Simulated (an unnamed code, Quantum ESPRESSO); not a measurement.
# 1T-SnI2, 1 layer: the energy at a withheld member of a series

How the rows were computed: Quantum ESPRESSO 7.5, PBE, GBRV ultrasoft. Cell and atoms are first relaxed; each strained cell is then held and the atoms relax in it. A periodic run with 15 Å of vacuum in the starting cell gives the vacuum levels, and bands follow along a path. The series steps biaxial strain. Energies count from the lowest.

```tsv
biaxial strain	energy (eV)
-4 %	0.0745
-3 %	0.0492
-2 %	0.0295
-1 %	0.0146
0 %	0.0051
1 %	0.0005
2 %	0.0000
3 %	0.0040
```

To predict: What is the energy at 4 %?

**Worked estimate.** The rows at 2 % and 3 % give a slope of (0.0040 − (0.0000))/(3 − (2)) = 0.004, so a straight line gives 0.0080 eV. A parabola through these and the row at 1 % gives 0.0125 eV.

**The withheld run.** 0.0118 eV. The line misses by −0.0038 and the parabola by +0.0007 eV. The parabola does better.

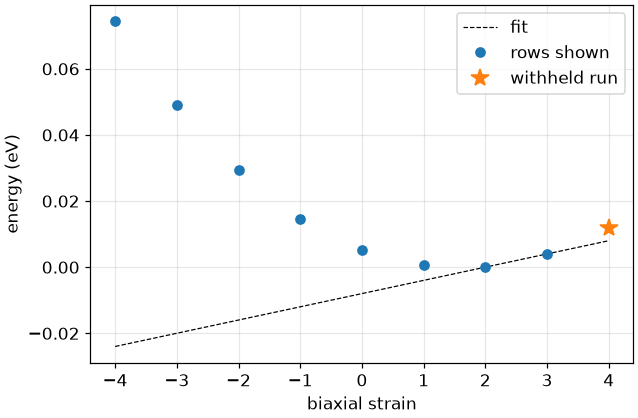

The rows shown, the fit and the withheld run.

Caveats: Semilocal gaps are too small; the 1×1 cell can't ripple over many cells under compression as a free sheet would. No spin-orbit coupling. The relaxed reference cell is not at the least energy of this series, so the strains count from a biased zero.

Measured cost of this study's runs, whether or not they are used above (PBE, SnI2, 3 atoms), all on 4 MPI ranks of Arm Neoverse V1, shared host:

| program | run | k-mesh | cutoff | runs | wall time |
| --- | --- | --- | --- | --- | --- |
| Quantum ESPRESSO's pw.x | relaxation of atoms | 6×6×1 | 50 Ry | 9 | 22 s to 2.1 min each |
| Quantum ESPRESSO's pw.x | SCF | 6×6×1 | 40 Ry | 9 | 12 to 16 s each |
| Quantum ESPRESSO's pp.x | post-processing | – | – | 9 | 1.1 s each |
| Quantum ESPRESSO's pw.x | bands at fixed density | – | 40 Ry | 9 | 30 to 33 s each |

Each time is that of one step. Some steps read the files of earlier runs, which need not all be listed here.

[Logs are printed without paths, hosts, clocks, repeated set-up lines and the standing remarks that a program may print on its own settings, such as how far it seeks lower states.]
